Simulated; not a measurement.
## Band gap of WS2/WS2 (multilayer of trigonal-prismatic sheets) from density functionals to GW

Aim: the gap of WS2/WS2 (multilayer of trigonal-prismatic sheets) at several levels of theory on one structure, with the time that each takes.

Main program and level: unnamed code; density functionals, hybrids and G0W0, plane waves, PAW.

## Step 1: Set-up

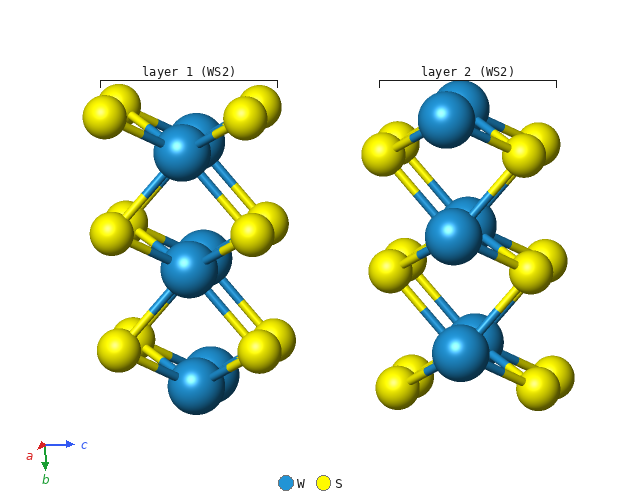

Start, viewed from the side, with the c axis across the page; tungsten blue, sulfur yellow. 2×3×1 cells are drawn.

The cell holds 6 atoms: 2 W and 4 S. Its edges and angles: a = 3.157 Å, b = 3.157 Å, c = 41.700 Å, α = 90.0°, β = 90.0°, γ = 120.0°. Regions: layer 1 (WS2), 3 atoms (1 W and 2 S); layer 2 (WS2), 3 atoms (1 W and 2 S). Vacuum lies along c.

The structure was relaxed with PBE-D3(BJ). At the settings of the band run the largest force is still 0.12 eV/Å. The runs that relaxed it are not among those shown. Spin-orbit coupling is left out unless a step names it. The default PAW set here is soft_2. Its files were made with PBE. The Coulomb interaction is cut off across the vacuum.

## Step 2: PBE on the 9×9×1 mesh

Levels along a band path, at the cheap level, show where the edges lie and whether the meshes to come will hold them.

This step: DFT, PBE, plane waves, PAW.

Input file input.yaml:

```yaml
crystal:
  lattice:
    - [3.1568945706, 0.0, 0.0]
    - [-1.5784472853, 2.7339508952, 0.0]
    - [0.0, 0.0, 41.7]
  atoms:
    - { symbol: W, position: [0.3333333333, 0.6666666667, 0.4270641574] }
    - { symbol: S, position: [0.6666666667, 0.3333333333, 0.4648241863] }
    - { symbol: S, position: [0.6666666667, 0.3333333333, 0.3892596599] }
    - { symbol: W, position: [0.6666666667, 0.3333333333, 0.5729358426] }
    - { symbol: S, position: [0.3333333333, 0.6666666667, 0.6107403401] }
    - { symbol: S, position: [0.3333333333, 0.6666666667, 0.5351758137] }
  periodic: [true, true, false]
kpoints:
  mp_grid: { grid: [9, 9, 1] }
  band_path:
    path:
      - [0, 0, 0]
      - [0.5, 0, 0]
      - [0.3333333333333, 0.3333333333333, 0]
      - [0, 0, 0]
    npoints: 10
hamiltonian:
  xc: pbe
scf:
  occupations: { method: fermi_dirac, width: 0.02 }
  n_extra_bands: 6
output:
  eigenvalues: true
  forces: true
  stress: true
  write_density: true
  write_potential: true
  elf: true
  volumetric_format: npy
```

Run with:

```
> dft run input.yaml --threads 3 --pin off --max-ram 92160MiB --backend cuda --events-out ev --progress --plain --runs-dir out --devices 1 --max-vram 13GiB
```

Numbers of over 12 decimals in the logs are rounded to 6 here.

Output:

```text
scf.n_extra_bands = 6 over 26 filled bands (N_el = 52.0): the run solves 32 bands
GPUs: using 1 of 1 available (devices: 1).
Engine: dft, x86_64-unknown-linux-gnu
Pseudopotentials: kind: paw
Pseudopotential: W, paw, valence charge 14, recommended cutoff 420 eV (normal), W.paw
Pseudopotential: S, paw, valence charge 6, recommended cutoff 420 eV (normal), S.paw
Functional definition: PBE
  parameter kappa = 0.804
  parameter beta = 0.066725
  exchange = pbe_x(kappa = kappa, mu = beta*pi^2/3)
  correlation = pbe_c(beta = beta)
device memory: the entry about to start is reckoned to put 3.0 GiB on a device that reports 50.4 GiB free (of which the cap on the GPU budget leaves the run 13.0 GiB)
GPU FFT provider: cuFFT
GPU libraries: cuBLAS 13.8.2, cuFFT 12.4.0, cuSOLVER 12.3.4
Crystal: 6 atoms, lattice volume = 359.904 Å³
Basis set: ecut = 420 eV, 6919 PW (Γ), exchange–correlation on 48×48×576 points (8 copies of the dense FFT grid, shifted against one another)
Bands: 32, of which v1, the nominal top of the filled ones, is band 26 counted from 1 (25 counted from 0)
Symmetry: 12 space group operations
Space group: P-3m1 (ITA 164), of the structure as read, at distance tolerance 7.1e-5 Å
k-points: 12 of 81
Non-local potential: W, projectors of the file, l = 0: 3, l = 1: 2, l = 2: 2, l = 3: 1
Non-local potential: S, projectors of the file, l = 0: 2, l = 1: 2, l = 2: 2
PAW form: soft (Blöchl's): semilocal exchange-correlation on the pseudo side does not see the compensation charge
PAW one-centre angular grid: W, 590 points (default); XC on 64 Gauss nodes
PAW one-centre angular grid: S, 110 points (default); XC on 64 Gauss nodes
Initial density: superposition of atomic densities (neutral atoms: chi_scale 0, normalization atom), corrected by the library's trained network
Initial wavefunctions: pseudopotential atomic-orbital guess
GPU buffer pool allocated for 165888 grid points (all kernels)
GPU transforms: local potential and band sums: pruned to the plane-wave sphere, on 24×24×288
Functional: x = pbe(κ = 0.804, μ = 0.219515), c = pbe(β = 0.066725)
SCF iter   1: F=—  HF=-24382.775047 eV  |F-HF|=—  |Δ(HF+E_count)|=         —  Δρ=3.02e-3  dr2=4.18e-2  ethr=1.77e-3  ⟨swp⟩=14.4  Hψ=2943  notcnv=0
preconditioner: auto → Resta (q_TF=auto, 1.976 Å⁻¹)  ε∞=3.0  [insulator: Δε(μ)=1.432 eV  Ē_g=8.403 eV  σ=0.020 eV  W_gap=1.00  n_scr=26 (ndim 8)  ℏωp=11.7 eV  f_vac=0.691  D(μ)=0.00/eV (n_scr^D=0)  ε∞_Penn≈3.0  vacuum switching on, ρ_ref=5.1e-3 e/Å³]
SCF iter   2: F=—  HF=-24382.784620 eV  |F-HF|=—  |Δ(HF+E_count)|=   9.57e-3  Δρ=1.83e-3  dr2=2.98e-2  ethr=8.04e-5  ⟨swp⟩=4.8  Hψ=1195  notcnv=0
SCF iter   3: F=—  HF=-24382.783520 eV  |F-HF|=—  |Δ(HF+E_count)|=   1.10e-3  Δρ=1.18e-3  dr2=2.30e-3  ethr=5.74e-5  ⟨swp⟩=3.8  Hψ=724  notcnv=0
SCF iter   4: F=—  HF=-24382.786928 eV  |F-HF|=—  |Δ(HF+E_count)|=   3.41e-3  Δρ=5.47e-4  dr2=2.49e-3  ethr=4.41e-6  ⟨swp⟩=3.4  Hψ=980  notcnv=0
SCF iter   5: F=—  HF=-24382.786895 eV  |F-HF|=—  |Δ(HF+E_count)|=   3.30e-5  Δρ=1.36e-4  dr2=1.32e-4  ethr=4.41e-6  ⟨swp⟩=2.6  Hψ=581  notcnv=0
SCF iter   6: F=—  HF=-24382.786875 eV  |F-HF|=—  |Δ(HF+E_count)|=   1.92e-5  Δρ=3.54e-5  dr2=8.08e-6  ethr=2.55e-7  ⟨swp⟩=3.3  Hψ=887  notcnv=0
SCF iter   7: F=—  HF=-24382.787293 eV  |F-HF|=—  |Δ(HF+E_count)|=   4.17e-4  Δρ=9.81e-6  dr2=1.17e-6  ethr=1.55e-8  ⟨swp⟩=3.2  Hψ=829  notcnv=0
SCF iter   8: F=—  HF=-24382.787293 eV  |F-HF|=—  |Δ(HF+E_count)|=   3.69e-8  Δρ=3.46e-6  dr2=1.09e-7  ethr=2.25e-9  ⟨swp⟩=2.9  Hψ=737  notcnv=0
SCF iter   9: F=-24382.787293 eV  HF=-24382.787293 eV  |F-HF|=1.03e-8  |Δ(HF+E_count)|=   7.54e-9  Δρ=1.18e-6  dr2=1.22e-8  ethr=1.92e-10  ⟨swp⟩=19.6  Hψ=4676  notcnv=0
SCF 1 converged in 9 iterations: F = -24382.787293 eV  dr2 = 1.22e-8
[...]
device memory: the entry about to start is reckoned to put 3.9 GiB on a device that reports 55.6 GiB free (of which the cap on the GPU budget leaves the run 13.0 GiB)
NSCF: frozen V_eff on 31 k-points
SCF converged after 9 iterations
Free energy (F): -24382.787293 eV
Harris-Foulkes:  -24382.787293 eV  (|F-HF|=1.03e-8)
Internal energy: -24382.787293 eV  (E = F + TS)
E sigma→0 (E₀):  -24382.787293 eV
Fermi energy:    -4.567513 eV
--- Per-component energies (eV) ---
  E_band       = -1244.912797
  E_kinetic    = 1333.561452
  E_local      = -192064.031038  (includes V_loc(G=0)·N_el)
  E_nonlocal   = 114.698083
  E_hartree    = 95235.835663
  E_xc         = -924.719632
  E_vxc        = -830.606549  (∫ρ·V_xc dr)
  E_paw        = -19526.292815  (= ΣΔE_a)
  E_vpaw       = -270.221937  (= ΣTr[D̂ρ^β])
  E_aug_tail   = -0.000125  (compensation charges beyond the density's cutoff)
  E_ewald      = 91448.161119
  E_smearing   = -0.000000  (= −TS)
  E_closure    = -0.000000  (closes the sum)
  Σ components = -24382.787293   (vs F -24382.787293, Δ=0.00e0)
--- Forces (eV/Å), atoms counted from 1 ---
  atom   1  W      0.00000000     0.00000000    -0.08631874
  atom   2  S      0.00000000    -0.00000000    -0.02193064
  atom   3  S      0.00000000    -0.00000000    -0.11500485
  atom   4  W      0.00000000    -0.00000000     0.08631874
  atom   5  S      0.00000000     0.00000000     0.11500485
  atom   6  S      0.00000000     0.00000000     0.02193064
  max |Σ_I F_I| component: 1.73e-17 eV/Å
--- 2D stress c σ (N/m, compression-positive) ---
        4.290123       0.000000       0.000000
        0.000000       4.290123       0.000000
        0.000000       0.000000       0.000000
  P = ½ c Tr σ = 4.2901 N/m
--- Band table (eV; the first three rows and the last of 12) ---
  k-point 0: bands = [... 22 lower, -7.2444, -7.2444, -6.0166, -5.2675, -2.7693, -2.7693, -2.7514, -2.7514, ... 2 higher]
  k-point 1: bands = [... 22 lower, -7.2044, -6.8470, -6.0625, -5.5710, -3.0850, -2.9702, -2.8928, -2.8687, ... 2 higher]
  k-point 2: bands = [... 22 lower, -7.4626, -7.0666, -6.4546, -6.3829, -3.5747, -3.1543, -3.1480, -3.0086, ... 2 higher]
  k-point 11: bands = [... 22 lower, -8.0862, -8.0862, -5.7603, -5.6402, -3.7612, -3.7612, -2.7677, -2.0928, ... 2 higher]
```

Wall time 9.2 s (1 × NVIDIA H100 80GB HBM3 (shared by 6 runs) with 3 threads of AMD EPYC 7R13 (Zen 3), shared host); peak memory 1 GiB.

The column dr2 measures how far the density is from self-consistency, as an energy; F and HF (Harris–Foulkes) agree once it is small.

Numbers from this step:

| Quantity | Value |
| --- | --- |
| filled bands | 26 |
| gap | 1.353 eV |
| valence top at | Γ |
| conduction bottom at | k = (0.167, 0.167, 0.000) |
| least direct gap | 1.879 eV |
| cell height | 41.7 Å |
| thickness between outer atoms | 9.236 Å |
| ionisation potential (top face) | 5.267 eV |
| electron affinity (top face) | 3.914 eV |

The gap is indirect, with the least direct gap 0.53 eV higher.

## Step 3: PBE+SOC on the 9×9×1 mesh

The many-body steps leave out spin-orbit coupling, so its effect is taken from a two-component run, with twice the bands.

This step: DFT, PBE with spin-orbit coupling, plane waves, PAW.

input.yaml, the sections that differ from step 2:

```yaml
kpoints:
  mp_grid: { grid: [9, 9, 1] }
  band_path:
    path:
      - [0.0, 0.0, 0.0]
      - [0.5, 0.0, 0.0]
      - [0.3333333333, 0.3333333333, 0.0]
      - [0.1666666667, 0.1666666667, 0.0]
    npoints: 1
scf:
  occupations: { method: fixed }
  n_extra_bands: 12
magnetization:
  noncollinear: true
  spin_orbit: true
output:
  eigenvalues: true
  forces: true
  stress: true
# crystal, hamiltonian: as in step 2
```

Output:

```text
[...]
GPUs: using 1 of 1 available (devices: 1).
[...]
non-collinear run that drives no moment, with spin-orbit: no starting moment large enough to seed its density (crystal.atoms[].spin), no starting occupations that ask for one, no magnetisation constraint and no magnetic field, so the semilocal B_xc is pinned to zero
[...]
GPU FFT provider: cuFFT
GPU libraries: cuBLAS 13.8.2, cuFFT 12.4.0, cuSOLVER 12.3.4
Crystal: 6 atoms, lattice volume = 359.904 Å³
Basis set: ecut = 420 eV, 6919 PW (Γ), exchange–correlation on 48×48×576 points (8 copies of the dense FFT grid, shifted against one another)
Bands: 64, of which v1, the nominal top of the filled ones, is band 52 counted from 1 (51 counted from 0)
Symmetry: 12 space group operations + 12 with time reversal
[...]
k-points: 12 of 81
[...]
atom   2  S      0.00000000    -0.00000000    -0.02448442
  atom   3  S      0.00000000    -0.00000000    -0.11174495
  atom   4  W      0.00000000    -0.00000000     0.08605431
  atom   5  S      0.00000000     0.00000000     0.11174495
  atom   6  S      0.00000000     0.00000000     0.02448442
  max |Σ_I F_I| component: 2.78e-17 eV/Å
--- 2D stress c σ (N/m, compression-positive) ---
        4.185335       0.000000       0.000000
        0.000000       4.185335       0.000000
        0.000000       0.000000       0.000000
  P = ½ c Tr σ = 4.1853 N/m
--- Band table (eV; the first three rows and the last of 12) ---
  k-point 0: bands = [... 48 lower, -5.9816, -5.9816, -5.2472, -5.2472, -2.8461, -2.8461, -2.8409, -2.8409, ... 8 higher]
  k-point 1: bands = [... 48 lower, -6.0363, -6.0363, -5.5536, -5.5536, -3.1560, -3.1560, -3.0673, -3.0673, ... 8 higher]
  k-point 2: bands = [... 48 lower, -6.4328, -6.4328, -6.3618, -6.3618, -3.6166, -3.6166, -3.2667, -3.2667, ... 8 higher]
  k-point 11: bands = [... 48 lower, -5.9099, -5.9099, -5.4747, -5.4747, -3.8061, -3.8061, -3.7669, -3.7669, ... 8 higher]
[key lines of the parts left out:]
SCF converged after 9 iterations
Magnetization: |M| = 0.0000 μB,  M = (+0.0000, +0.0000, +0.0000) μB
Free energy (F): -24431.999653 eV
Fermi energy:    -5.247236 eV
```

Run time: 16 s. Hardware: 1 × NVIDIA H100 80GB HBM3 (shared by 6 runs) with 3 threads; peak memory 1.1 GiB.

This step gave:

- gap: 1.290 eV
- valence top at: Γ
- conduction bottom at: k = (0.167, 0.167, 0.000)
- least direct gap: 1.669 eV
- cell height: 41.7 Å
- thickness between outer atoms: 9.236 Å
- ionisation potential (top face): 5.247 eV
- electron affinity (top face): 3.957 eV

The gap stands −0.06 eV against PBE.

## Step 4: HSE06 on the 9×9×1 mesh

The screened hybrid is the usual rung above semilocal functionals: a quarter of exact exchange, cut off beyond a few ångström.

This step: DFT, HSE06, plane waves, PAW.

Edit input.yaml of step 3 so:

```diff
@@ -23,12 +23,7 @@
 hamiltonian:
-  xc: pbe
+  xc: hse06
 scf:
   occupations: { method: fixed }
-  n_extra_bands: 12
-magnetization:
-  noncollinear: true
-  spin_orbit: true
+  n_extra_bands: 6
 output:
   eigenvalues: true
-  forces: true
-  stress: true
```

Output:

```text
[...]
GPUs: using 1 of 1 available (devices: 1).
[...]
davidson cushion auto → on  (no smearing: the cushion is to keep the highest requested band from converging to the state above it; pin scf.eigensolver.cushion to override)
[...]
GPU FFT provider: cuFFT
GPU libraries: cuBLAS 13.8.2, cuFFT 12.4.0, cuSOLVER 12.3.4
Crystal: 6 atoms, lattice volume = 359.904 Å³
Basis set: ecut = 420 eV, 6919 PW (Γ)
[...]
k-point 0: bands = [... 22 lower, -7.8692, -7.8692, -6.4776, -5.6698, -2.4562, -2.4562, -2.4252, -2.4252, ... 2 higher]
  k-point 1: bands = [... 22 lower, -7.8762, -7.5168, -6.5436, -6.0085, -2.8317, -2.7017, -2.6074, -2.5695, ... 2 higher]
  k-point 2: bands = [... 22 lower, -8.2030, -7.7780, -6.9893, -6.9101, -3.3698, -2.9170, -2.9149, -2.7609, ... 2 higher]
  k-point 11: bands = [... 22 lower, -8.9229, -8.9229, -6.1682, -6.0392, -3.6698, -3.6698, -2.4311, -1.6824, ... 2 higher]
  the weakly bound empty levels are not read free of the cell's end (exact_exchange)
[key lines of the parts left out:]
Free energy (F): -24386.874115 eV
Fermi energy:    -5.669806 eV
```

Elapsed: 48 s, on 1 × NVIDIA H100 80GB HBM3 (shared by 6 runs) with 3 threads; peak memory 1.9 GiB.

This step gave:

| Quantity | Value |
| --- | --- |
| gap | 1.921 eV |
| valence top at | Γ |
| conduction bottom at | k = (0.167, 0.167, 0.000) |
| least direct gap | 2.369 eV |
| ionisation potential (top face) | 5.670 eV |
| electron affinity (top face) | 3.748 eV |

The gap stands +0.57 eV against PBE.

## Step 5: G0W0@PBE, 9×9×1 mesh, 478 empty bands, screening to 70 eV

Now the one-shot GW correction: screening in the RPA, then the self-energy of the levels asked for.

This step: G0W0 on PBE, plane waves, PAW.

Edit input.yaml of step 4 so:

```diff
@@ -15,15 +15,12 @@
   mp_grid: { grid: [9, 9, 1] }
-  band_path:
-    path:
-      - [0.0, 0.0, 0.0]
-      - [0.5, 0.0, 0.0]
-      - [0.3333333333, 0.3333333333, 0.0]
-      - [0.1666666667, 0.1666666667, 0.0]
-    npoints: 1
 hamiltonian:
-  xc: hse06
+  xc: pbe
 scf:
   occupations: { method: fixed }
-  n_extra_bands: 6
-output:
-  eigenvalues: true
+  convergence: { dr2_threshold: 1.0e-10 }
+gw:
+  n_empty_bands: 478
+  ecut_chi: 70.0
+  qp_bands: [v2, c2]
+  qp_kpoints: band_edges
+  screening: { model: contour_deformation }
```

Output:

```text
GPUs: using 1 of 1 available (devices: 1).
[...]
GPU FFT provider: cuFFT
GPU libraries: cuBLAS 13.8.2, cuFFT 12.4.0, cuSOLVER 12.3.4
Crystal: 6 atoms, lattice volume = 359.904 Å³
Basis set: ecut = 420 eV, 6919 PW (Γ)
Bands: 32, of which v1, the nominal top of the filled ones, is band 26 counted from 1 (25 counted from 0)
[... 1 set-up line as in the run before ...]
[...]
k-points: 12 of 81
[...]
1    28     -2.9699   -13.4698    -3.7599   -17.8395  0.7441    -2.3513    -2.3602  root
[...]
11    25     -5.7601   -18.6546     0.5991   -17.9522  0.7509    -5.8635    -5.8633  root
    11    26     -5.6401   -18.9259     0.5540   -18.2969  0.7509    -5.7151    -5.7150  root
    11    27     -3.7611   -15.8558    -3.4822   -19.9273  0.7511    -3.1655    -3.1718  root
    11    28     -3.7611   -15.8558    -3.4822   -19.9273  0.7511    -3.1655    -3.1718  root
[key lines of the parts left out:]
SCF converged after 10 iterations
Free energy (F): -24382.787278 eV
Fermi energy:    -5.267313 eV
```

It took 60 s on 1 × NVIDIA H100 80GB HBM3 (shared by 6 runs) with 3 threads; peak memory 2.4 GiB; 1.7 min of CPU time.

Numbers from this step:

```
bands summed                                 : 504
plane waves in the screening matrix          : 477
G0W0 gap on the mesh                         : 2.041 eV
k of the valence top                         : 0, 0, 0
k of the conduction bottom                   : 0.1111, 0.2222, 0
starting gap on the mesh                     : 1.450 eV
least direct G0W0 gap on the computed points : 2.543 eV
```

The gap on the mesh goes from 1.45 eV to 2.04 eV, a correction of +0.59 eV. Between the two edge states, bare exchange in place of the xc potential would open the gap by 4.88 eV, and correlation takes back 4.29 eV. The start differs from the 1.35 eV found before because this mesh misses an edge.

## Step 6: All levels together

Times are wall times on 1 × NVIDIA H100 80GB HBM3 (shared by 6 runs) with 3 threads of AMD EPYC 7R13 (Zen 3), shared host, good to a factor of about two. G0W0 rows are gaps on the mesh, lowered by the amount that the mesh misses the start's edges, a rough step that assumes the same correction there, and left as they are where G0W0 moved an edge. Each GW time includes its own self-consistent start, and the row with a band path holds that path's cost.

```csv
level,mesh,"empty bands, cutoff",gap (eV),least direct gap (eV),time
PBE,9×9×1,-,1.35,1.88,9.2 s
PBE+SOC,9×9×1,-,1.29,1.67,16 s
HSE06,9×9×1,-,1.92,2.37,48 s
G0W0@PBE,9×9×1,"478, 70 eV",1.94,-,60 s
```

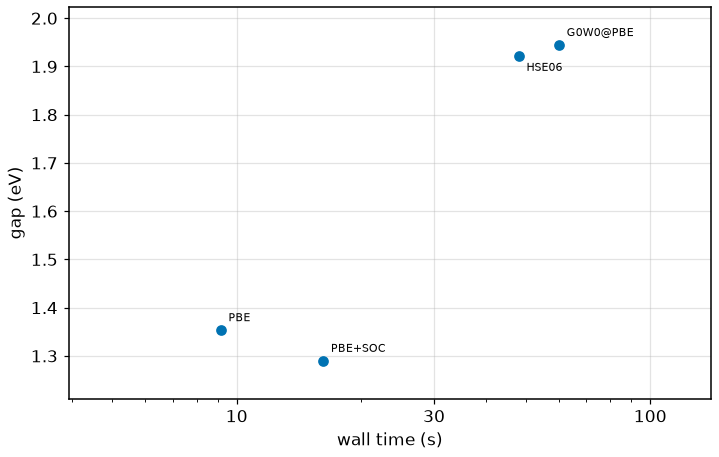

Gap against wall time for each level.

## Step 7: What came out

* PBE: 1.35 eV
* PBE+SOC: 1.29 eV
* HSE06: 1.92 eV
* G0W0@PBE: 1.94 eV (504 bands)
* how G0W0 is read: gap on the mesh, lowered by the amount that the mesh misses the start's edges, a rough step that assumes the same correction there
* known limits: not at the basis limit; coarse mesh for a sheet; no spin-orbit coupling

What this shows: The lowest rung within 0.25 eV of G0W0@PBE is HSE06 (1.92 eV). Of the functionals, HSE06 lies nearest G0W0@PBE (−0.02 eV). Spin-orbit coupling changes the PBE gap by −0.06 eV; only rows marked SOC hold it. Bands and cutoff are finite, so the gap is not at the basis limit. The miss can reach some tenths of an eV and take either sign; the mesh is an error of its own. The mesh in the plane is coarse for a sheet; gap and any exciton binding can still move on denser ones.

[Paths, hosts, dates, memory and timing lines, banners, echoed tables and standing remarks are left out of the program output.]

[Logs are printed without paths, hosts, clocks, repeated set-up lines and the standing remarks that a program may print on its own settings, such as how far it seeks lower states.]

[Runs of the session that timed out or met a known fault of the program may be left out.]

[Cells called generated may have been cut or substituted from an entry of the Crystallography Open Database or the Materials Project.]

[Hosts, paths, dates, database ids (printed as entryN), source tags and the programs' standing remarks are cut or masked in the printed files.]
